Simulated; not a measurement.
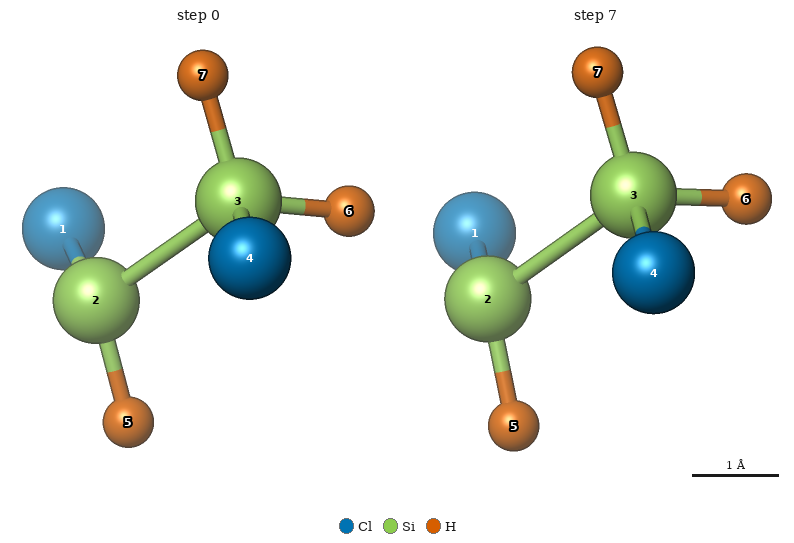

The structure of Si$_{2}$H$_{3}$Cl$_{2}$ (multiplicity 2) (coarse preliminary run) before (left) and after (right) a relaxation, at one scale.

A ball-and-stick model, seen from a free direction.

The start comes from a force field.

All numbers below come from an electronic-structure code, UKS PBE-D4/def2-SVP.

The input:
```yaml
crystal:
  periodic: [false, false, false]
  atoms:
    - {symbol: Cl, position_ang: [1.350100, 0.832300, -2.313500]}
    - {symbol: Si, position_ang: [0.619200, 1.166000, -0.412200]}
    - {symbol: Si, position_ang: [-0.243300, -0.765800, 0.474300]}
    - {symbol: Cl, position_ang: [-0.672400, -0.463400, 2.443100]}
    - {symbol: H, position_ang: [-0.407400, 2.232200, -0.504400]}
    - {symbol: H, position_ang: [-1.426200, -1.225600, -0.228000]}
    - {symbol: H, position_ang: [0.841200, -1.843700, 0.495100]}
basis:
  gaussian: {orbitals: def2-SVP}
magnetization: {spin_polarized: true, initial_magnetization: 1}
hamiltonian: {xc: pbe, dispersion: d4}
relax: {f_tol: 0.03, max_steps: 200}
```

Q: Summarise the run.

A: The largest move after the best rigid fit is that of Cl1, 0.20 Å. By element the largest moves are Cl 0.20 Å, H 0.19 Å, Si 0.07 Å. Among the contacts that change: Si2–Si3 2.294 → 2.351 Å, Si3–H6 1.450 → 1.506 Å, Si3–Cl4 2.038 → 2.091 Å, Cl1–Si2 2.064 → 2.097 Å. Bond angles that change, for instance: Cl4–Si3–H7 103.9° → 109.8°, Cl1–Si2–Si3 110.7° → 107.2°, Si2–Si3–Cl4 109.1° → 105.9°. Over 7 geometry steps the energy falls by 0.124 eV. The largest force component goes from 1.4 to 0.023 eV/Å. The forces were under the threshold at step 3 (counted from 0), but the run went on from there. The run took roughly 19 core-seconds on a shared host.
